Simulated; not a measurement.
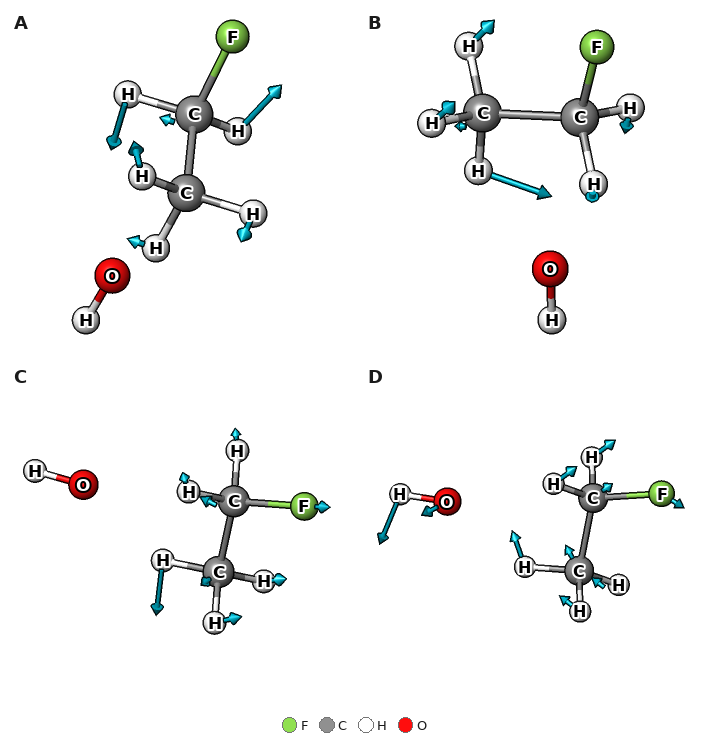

4 normal modes of one molecule or complex, as arrows. State: charge −1, singlet. Harmonic vibrations computed with RKS PBE0-D4/def2-TZVPD at a stationary point of the same level.

Question: Match the panels to the wavenumbers 57 cm⁻¹, 877 cm⁻¹, 1160 cm⁻¹, 1387 cm⁻¹.

Answer: A: 1160 cm⁻¹, F–C–H bending
B: 1387 cm⁻¹
C: 877 cm⁻¹
D: 57 cm⁻¹

The PBE0-D4/def2-TZVPD vibrational analysis behind this (10 atoms in its input) took 2.6 min of wall time on 4 threads of Arm Neoverse N1. The host was shared, and the program was a development build.
